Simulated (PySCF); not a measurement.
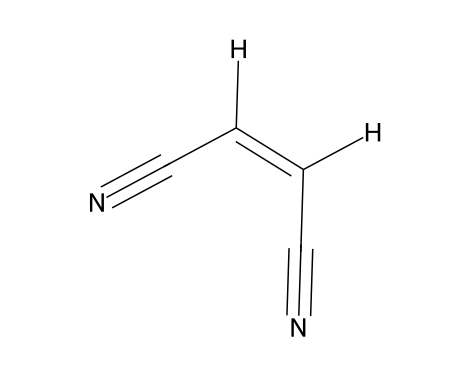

Computed geometry: GFN2-xTB optimisation. No frequency run is at hand to confirm it as a minimum. Method: PBE0/pcSseg-1, gas phase (PySCF 2.14.0).

Give the HOMO–LUMO gap at this level.

Answer. 5.79 eV.

What is the dipole moment?

Answer. 5.35 D.

Estimate the HOMO energy (Kohn–Sham orbital).

Answer. −8.92 eV.

Time and hardware: the PBE0/pcSseg-1 NMR shielding run behind this took 7.3 s of wall time on one thread of Intel Xeon at 2.3 GHz. Shared host.
